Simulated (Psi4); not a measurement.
**BNH2O (SMILES BN=O): MP2/cc-pVTZ (density fitting, density fitting for correlation, sweep point 9)**

Aim: the vertical ionisation energy of BNH2O at MP2/cc-pVTZ (density fitting, density fitting for correlation, sweep point 9), from 2 runs. Input form: a Python script.

The results are computed with Psi4 1.11.

### 1 The molecule

BNH2O: 5 atoms, total charge 0, spin state singlet. SMILES: `BN=O`. Geometry: relaxed at GFN2-xTB.

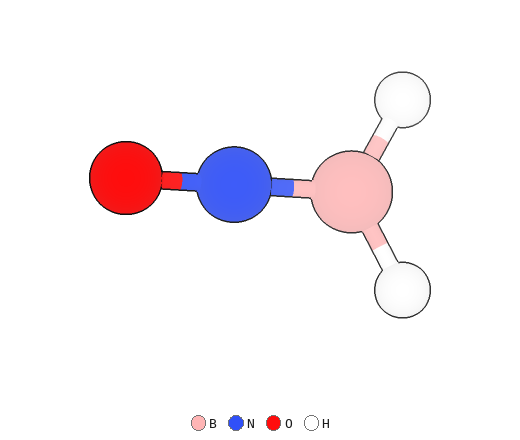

The structure, seen from a chosen angle (boron pink, nitrogen blue, oxygen red, hydrogen white).

### 2 The energy at MP2/cc-pVTZ (density fitting, density fitting for correlation, sweep point 9)

Input file calc.py:

```python
import psi4

psi4.set_memory('1600 MB')
psi4.set_num_threads(1)
psi4.core.set_output_file('bh2no.out', False)

molecule = psi4.geometry("""
0 1
B     -0.303260     0.384710    -0.206480
N      0.435210    -0.552070     0.296940
O      1.113730    -1.415380     0.760240
H     -1.158940     0.091910    -0.941520
H     -0.086740     1.490830     0.090820
units angstrom
symmetry c1
""")

psi4.set_options({
    'basis': 'cc-pVTZ',
    'reference': 'rhf',
    'puream': True,
    'scf_type': 'df',
    'num_frozen_docc': 3,
})

energy_value = psi4.energy('mp2')
print('E =', round(energy_value, 9))
for k, v in sorted(psi4.core.scalar_variables().items()):
    print(f'{k:45s} {v:18.10f}')
```

Run with:

```sh
python calc.py
```

bh2no.out:

```text
=> Loading Basis Set <=

    Name: CC-PVTZ
    Role: ORBITAL
    Keyword: BASIS

         ---------------------------------------------------------
                                   SCF
                              RHF Reference
                        1 Threads,   1525 MiB Core
         ---------------------------------------------------------

  ==> Geometry <==

    Molecular point group: c1
    Full point group: C1

    Geometry (in Angstrom), charge = 0, multiplicity = 1:

       Center              X                  Y                   Z               Mass
    ------------   -----------------  -----------------  -----------------  -----------------
         B           -0.752187545389     0.955081112578    -0.513002225554    11.009305360000
         N           -0.013717545389     0.018301112578    -0.009582225554    14.003074004430
         O            0.664802454611    -0.845008887422     0.453717774446    15.994914619570
         H           -1.607867545389     0.662281112578    -1.248042225554     1.007825032230
         H           -0.535667545389     2.061201112578    -0.215702225554     1.007825032230

  Running in c1 symmetry.

  Rotational constants: A =      8.01794  B =      0.35052  C =      0.33584 [cm^-1]
  Rotational constants: A = 240371.76831  B =  10508.39335  C =  10068.23847 [MHz]
  Nuclear repulsion =   58.612788367927152

  Charge       = 0
  Multiplicity = 1
  Electrons    = 22
  Nalpha       = 11
  Nbeta        = 11

  ==> Algorithm <==

  SCF Algorithm Type is DF.
  DIIS enabled.
  MOM disabled.
  Fractional occupation disabled.
  Guess Type is SAD.
  Energy threshold   = 1.00e-08
  Density threshold  = 1.00e-08
  Integral threshold = 1.00e-12

  ==> Primary Basis <==

  Basis Set: CC-PVTZ
    Blend: CC-PVTZ
    Number of shells: 42
    Number of basis functions: 118
    Number of Cartesian functions: 135
    Spherical Harmonics?: true
    Max angular momentum: 3

   => Loading Basis Set <=

    Name: (CC-PVTZ AUX)
    Role: JKFIT
    Keyword: DF_BASIS_SCF

  ==> Integral Setup <==

  DFHelper Memory: AOs need 0.034 GiB; user supplied 1.118 GiB.
  SCF_SUBTYPE=INCORE selected. In-core MEM_DF algorithm will be used.
  Using in-core AOs.

  ==> MemDFJK: Density-Fitted J/K Matrices <==

    J tasked:                   Yes
    K tasked:                   Yes
    wK tasked:                   No
    Memory [MiB]:              1144
    Algorithm:                 Core
    Schwarz Cutoff:           1E-12
    Mask sparsity (%):       0.4453
    Fitting Condition:        1E-10

   => Auxiliary Basis Set <=

  Basis Set: (CC-PVTZ AUX)
    Blend: CC-PVTZ-JKFIT
    Number of shells: 95
    Number of basis functions: 297
    Number of Cartesian functions: 358
    Spherical Harmonics?: true
    Max angular momentum: 4

  Minimum eigenvalue in the overlap matrix is 1.4812794505E-03.
  Reciprocal condition number of the overlap matrix is 2.6216473453E-04.
    Using symmetric orthogonalization.

  ==> Pre-Iterations <==

  SCF Guess: Superposition of Atomic Densities via on-the-fly atomic UHF (no occupation information).

   -------------------------
    Irrep   Nso     Nmo
   -------------------------
     A        118     118
   -------------------------
    Total     118     118
   -------------------------

  ==> Iterations <==

                           Total Energy        Delta E     RMS |[F,P]|

   @DF-RHF iter SAD:  -154.28785914232768   -1.54288e+02   0.00000e+00
   @DF-RHF iter   1:  -155.04591039583252   -7.58051e-01   2.46847e-03 ADIIS/DIIS
   @DF-RHF iter   2:  -155.09537567511387   -4.94653e-02   9.55216e-04 ADIIS/DIIS
   @DF-RHF iter   3:  -155.10388483006469   -8.50915e-03   3.90704e-04 ADIIS/DIIS
   @DF-RHF iter   4:  -155.10669533271329   -2.81050e-03   1.98496e-04 ADIIS/DIIS
   @DF-RHF iter   5:  -155.10744499470843   -7.49662e-04   7.26532e-05 DIIS
   @DF-RHF iter   6:  -155.10752575356963   -8.07589e-05   4.00982e-05 DIIS
   @DF-RHF iter   7:  -155.10754780935437   -2.20558e-05   1.03756e-05 DIIS
   @DF-RHF iter   8:  -155.10754951554858   -1.70619e-06   3.05165e-06 DIIS
   @DF-RHF iter   9:  -155.10754969866338   -1.83115e-07   1.03826e-06 DIIS
   @DF-RHF iter  10:  -155.10754972230384   -2.36405e-08   2.82698e-07 DIIS
   @DF-RHF iter  11:  -155.10754972369426   -1.39042e-09   3.27303e-08 DIIS
   @DF-RHF iter  12:  -155.10754972371655   -2.22826e-11   6.12832e-09 DIIS
  Energy and wave function converged.

  ==> Post-Iterations <==

    Orbital Energies [Eh]
    ---------------------

    Doubly Occupied:

       1A    -20.675573     2A    -15.728557     3A     -7.609687
       4A     -1.550222     5A     -1.081400     6A     -0.782953
       7A     -0.710741     8A     -0.654256     9A     -0.620434
      10A     -0.505750    11A     -0.403838

    Virtual:

      12A      0.058472    13A      0.123305    14A      0.169765
      15A      0.221564    16A      0.227499    17A      0.248597
      18A      0.309350    19A      0.347886    20A      0.403883
      21A      0.499189    22A      0.544370    23A      0.593851
      24A      0.640510    25A      0.646924    26A      0.666232
      27A      0.735617    28A      0.738341    29A      0.777727
      30A      0.816712    31A      0.847794    32A      0.870882
      33A      0.913837    34A      1.042725    35A      1.048404
      36A      1.117342    37A      1.159138    38A      1.177527
      39A      1.279045    40A      1.301279    41A      1.367849
      42A      1.452349    43A      1.559007    44A      1.570485
      45A      1.583706    46A      1.638297    47A      1.667623
      48A      1.731712    49A      1.801814    50A      1.842136
      51A      1.856488    52A      2.040471    53A      2.054323
      54A      2.148373    55A      2.150439    56A      2.212720
      57A      2.243217    58A      2.352517    59A      2.435189
      60A      2.459544    61A      2.481076    62A      2.516825
      63A      2.613708    64A      2.878493    65A      2.887691
      66A      2.922505    67A      3.126994    68A      3.187824
      69A      3.471286    70A      3.505830    71A      3.607897
      72A      3.610872    73A      3.657953    74A      3.855026
      75A      3.917190    76A      4.065660    77A      4.066491
      78A      4.177015    79A      4.200065    80A      4.229147
      81A      4.249551    82A      4.286736    83A      4.337863
      84A      4.408960    85A      4.442869    86A      4.501164
      87A      4.640985    88A      4.709465    89A      4.742445
      90A      4.822060    91A      4.871987    92A      4.904572
      93A      4.915186    94A      4.944537    95A      5.003298
      96A      5.070732    97A      5.156613    98A      5.189341
      99A      5.324344   100A      5.439270   101A      5.470357
     102A      5.533869   103A      5.537229   104A      5.840454
     105A      5.981171   106A      6.014371   107A      6.076448
     108A      6.726396   109A      6.728929   110A      7.057899
     111A      7.140142   112A      7.199505   113A      7.395351
     114A      7.447904   115A      7.596977   116A      9.497832
     117A     11.416085   118A     14.262089

    Final Occupation by Irrep:
              A
    DOCC [    11 ]
    NA   [    11 ]
    NB   [    11 ]

  @DF-RHF Final Energy:  -155.10754972371655

   => Energetics <=

    Nuclear Repulsion Energy =             58.6127883679271520
    One-Electron Energy =                -326.7938548306340181
    Two-Electron Energy =                 113.0735167389903495
    Total Energy =                       -155.1075497237165450

Computation Completed

Properties will be evaluated at   0.000000,   0.000000,   0.000000 [a0]

Properties computed using the SCF density matrix

 Multipole Moments:

 ------------------------------------------------------------------------------------
     Multipole            Electronic (a.u.)      Nuclear  (a.u.)        Total (a.u.)
 ------------------------------------------------------------------------------------

 L = 1.  Multiply by 2.5417464519 to convert [e a0] to [Debye]
 Dipole X            :          1.0607256           -1.2889368           -0.2282113
 Dipole Y            :         -1.3486872            1.6382498            0.2895626
 Dipole Z            :          0.7254466           -0.8807805           -0.1553339
 Magnitude           :                                                    0.4000694

 ------------------------------------------------------------------------------------

	total time  =          1 seconds =       0.02 minutes

  //>>>>>>>>>>>>>>>>>>>>>>>>>>>>>>>>>>>//
  //               DFMP2               //
  //<<<<<<<<<<<<<<<<<<<<<<<<<<<<<<<<<<<//

   => Loading Basis Set <=

    Name: (CC-PVTZ AUX)
    Role: RIFIT
    Keyword: DF_BASIS_MP2

	 --------------------------------------------------------
	                          DF-MP2
	      2nd-Order Density-Fitted Moller-Plesset Theory
	              RMP2 Wavefunction,   1 Threads

	 --------------------------------------------------------

   => Auxiliary Basis Set <=

  Basis Set: (CC-PVTZ AUX)
    Blend: CC-PVTZ-RI
    Number of shells: 89
    Number of basis functions: 303
    Number of Cartesian functions: 373
    Spherical Harmonics?: true
    Max angular momentum: 4

	 --------------------------------------------------------
	                 NBF =   118, NAUX =   303
	 --------------------------------------------------------
	   CLASS    FOCC     OCC    AOCC    AVIR     VIR    FVIR
	   PAIRS       3      11       8     107     107       0
	 --------------------------------------------------------

	-----------------------------------------------------------
	 ==================> DF-MP2 Energies <====================
	-----------------------------------------------------------
	 Reference Energy          =    -155.1075497237165450 [Eh]
	 Singles Energy            =      -0.0000000000000000 [Eh]
	 Same-Spin Energy          =      -0.1320150427261177 [Eh]
	 Opposite-Spin Energy      =      -0.4093287386757667 [Eh]
	 Correlation Energy        =      -0.5413437814018843 [Eh]
	 Total Energy              =    -155.6488935051184228 [Eh]
	-----------------------------------------------------------
	 ================> DF-SCS-MP2 Energies <==================
	-----------------------------------------------------------
	 SCS Same-Spin Scale       =       0.3333333333333333 [-]
	 SCS Opposite-Spin Scale   =       1.2000000000000000 [-]
	 SCS Same-Spin Energy      =      -0.0440050142420392 [Eh]
	 SCS Opposite-Spin Energy  =      -0.4911944864109200 [Eh]
	 SCS Correlation Energy    =      -0.5351995006529592 [Eh]
	 SCS Total Energy          =    -155.6427492243695099 [Eh]
	-----------------------------------------------------------

	total time  =          0 seconds =       0.00 minutes
```

Standard output:

```text
E = -155.648893505
CURRENT CORRELATION ENERGY                         -0.5413437814
CURRENT ENERGY                                   -155.6488935051
CURRENT REFERENCE ENERGY                         -155.1075497237
CUSTOM SCS-MP2 CORRELATION ENERGY                  -0.5351995007
CUSTOM SCS-MP2 TOTAL ENERGY                      -155.6427492244
DD SOLVATION ENERGY                                 0.0000000000
HF KINETIC ENERGY                                 155.0211344630
HF POTENTIAL ENERGY                              -310.1286841868
HF TOTAL ENERGY                                  -155.1075497237
HF VIRIAL RATIO                                     2.0005574418
MP2 CORRELATION ENERGY                             -0.5413437814
MP2 DOUBLES ENERGY                                 -0.5413437814
MP2 OPPOSITE-SPIN CORRELATION ENERGY               -0.4093287387
MP2 SAME-SPIN CORRELATION ENERGY                   -0.1320150427
MP2 SINGLES ENERGY                                 -0.0000000000
MP2 TOTAL ENERGY                                 -155.6488935051
NUCLEAR REPULSION ENERGY                           58.6127883679
ONE-ELECTRON ENERGY                              -326.7938548306
PCM POLARIZATION ENERGY                             0.0000000000
PE ENERGY                                           0.0000000000
SCF ITERATION ENERGY                             -155.1075497237
SCF ITERATIONS                                     12.0000000000
SCF TOTAL ENERGY                                 -155.1075497237
SCS-MP2 CORRELATION ENERGY                         -0.5351995007
SCS-MP2 TOTAL ENERGY                             -155.6427492244
TWO-ELECTRON ENERGY                               113.0735167390
```

Run time: 2.8 s. Hardware: 1 thread of Intel Xeon Platinum 8259CL at 2.50GHz (Skylake/Cascade Lake), shared host; peak memory 0.23 GiB.

(Continued in part 2 of 2.)
